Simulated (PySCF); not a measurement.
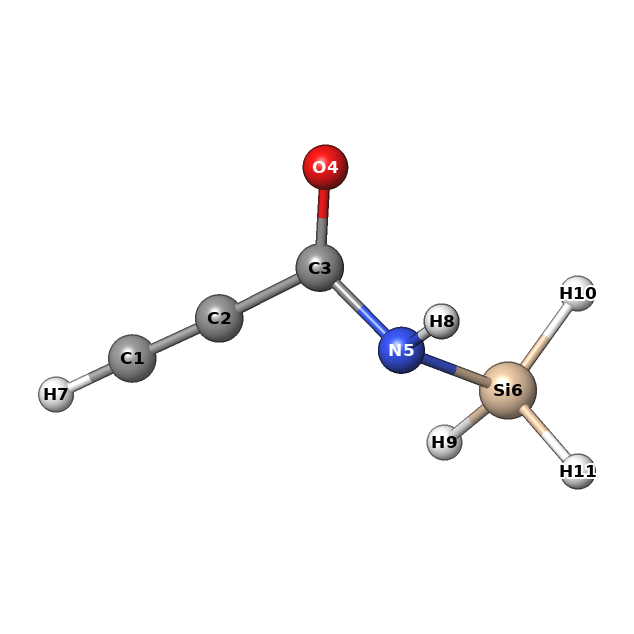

Geometry: a distorted geometry made from a computed GFN2-xTB structure, not a minimum. Method: B3LYP/pcJ-1 indirect spin-spin coupling, non-relativistic, gas phase (PySCF 2.14.0). Isotopes: 13C, 1H, 15N, 17O, 29Si.

Give the spin–spin coupling constants of these pairs, with the number of bonds between them: N5/Si6, Si6/H10, Si6/H9, C2/N5, O4/N5, N5/H11, N5/H9, O4/Si6.

```csv
pair,bonds apart,J (Hz)
"N5, Si6",1,2.5
"Si6, H10",1,−229.6
"Si6, H9",1,−229.8
"C2, N5",2,−17.8
"O4, N5",2,−2.4
"N5, H11",2,−7.1
"N5, H9",2,−5.8
"O4, Si6",3,1.2
```

Timing: the B3LYP/pcJ-1 indirect spin-spin coupling run behind this (11 atoms in its input) took 36 s of wall time on one thread of Intel Xeon Platinum 8488C, with a peak memory of 0.92 GiB. The host was shared, so the time is rough.
